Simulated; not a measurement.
CH11F2NO2Si2

The calculation's input:

```
crystal:
  periodic: [false, false, false]
  atoms:
    - {symbol: Si, position_ang: [0.380827, 0.768877, 0.856286]}
    - {symbol: O, position_ang: [0.028408, -0.858400, -0.174170]}
    - {symbol: Si, position_ang: [0.826872, -2.303187, -0.075082]}
    - {symbol: F, position_ang: [1.120729, -0.224374, 1.888576]}
    - {symbol: F, position_ang: [0.521368, 2.088945, 1.829028]}
    - {symbol: C, position_ang: [1.273385, 1.452290, -0.625267]}
    - {symbol: H, position_ang: [-1.896606, 0.467937, -0.274874]}
    - {symbol: N, position_ang: [-1.436331, 0.850368, 0.917444]}
    - {symbol: H, position_ang: [-0.920454, -0.673192, -0.859404]}
    - {symbol: O, position_ang: [-1.989957, -0.217589, -1.223877]}
    - {symbol: H, position_ang: [0.481276, -3.034616, 1.168209]}
    - {symbol: H, position_ang: [0.400109, -3.111704, -1.247915]}
    - {symbol: H, position_ang: [2.292212, -2.080810, -0.138095]}
    - {symbol: H, position_ang: [0.625629, 1.464526, -1.505676]}
    - {symbol: H, position_ang: [1.640105, 2.462105, -0.442478]}
    - {symbol: H, position_ang: [2.120198, 0.806883, -0.873212]}
    - {symbol: H, position_ang: [-1.736795, 1.741469, 1.294993]}
    - {symbol: H, position_ang: [-1.801540, 0.127903, 1.532272]}
    - {symbol: H, position_ang: [-1.929333, 0.272668, -2.046658]}
basis:
  gaussian: {orbitals: def2-TZVPP}
hamiltonian: {xc: pbe0, dispersion: d4}
output: {orbitals: {seedname: orbitals}}
```

Run with:

```sh
dft run in.yaml --threads 4 --pin off --events-out ev --progress --plain --max-ram 46080MiB --backend cuda --devices 0, --max-vram 37GiB
```

A transition-state structure; geometry: PBE0-D4/def2-TZVP.

Method: RKS PBE0-D4/def2-TZVPP.

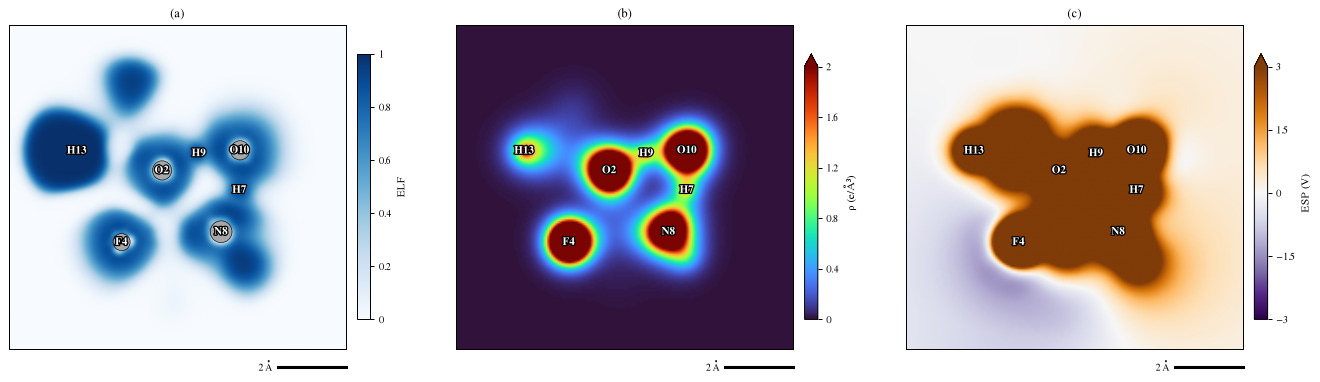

Figure 1. (a) ELF; (b) total electron density; (c) electrostatic potential on the plane of atoms O2, H9 and O10. Grey discs cover the atomic cores in the ELF map.

Question: Interpret the plot.

Answer: The plane passes through O, F, H and N nuclei. The ELF also peaks beside F4, away from the bonds: lone-pair regions. In this plane, outside the dense part of the molecule, the potential is most negative (−1.4 V) near F4.

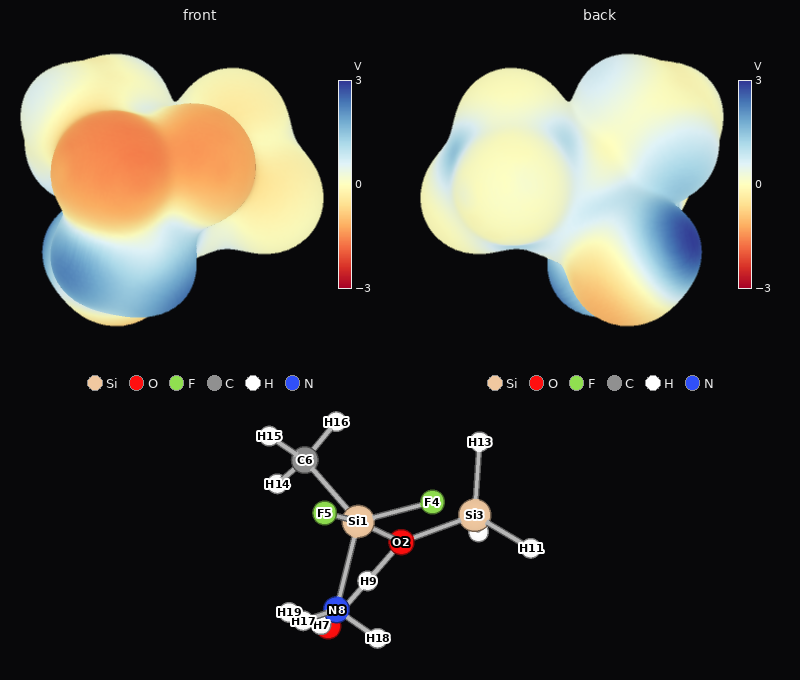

Figure 2. The molecular electrostatic potential painted on the density surface at 0.002 e/bohr³, seen from the front and from behind; red is negative and blue positive. The bare structure is drawn below in the same view.

Question: Which sites attract a positive test charge, and which a negative one?

Answer: A positive charge is drawn to the negative regions and a negative charge to the positive ones. The most negative region (about −1.6 V) lies over F5, the most positive (about +2.7 V) over H19.

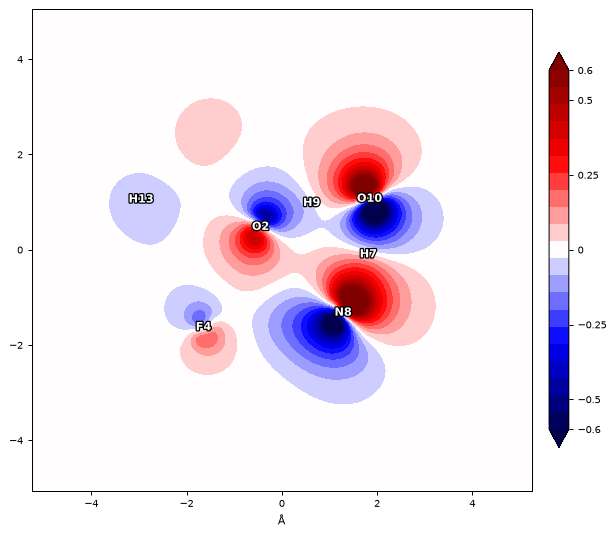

Figure 3. The HOMO−1 on the plane of atoms O2, H9 and O10 (values in Å⁻³ᐟ²; the overall sign is arbitrary).

Question: Describe this orbital and give its energy.

Answer: It lies mainly on N8 (about 35 %), O10 (about 30 %), F5 (about 10 %) and O2 (about 5 %); largely a combination of lone pairs on N8, O10, F5 and O2. Its energy is −8.89 eV.

The PBE0-D4/def2-TZVPP run behind this (19 atoms in its input) needed 4 s of wall time on one NVIDIA H100 GPU, with 4 threads of AMD EPYC 7R13. The host and GPU were shared with other jobs. The program was a development build.
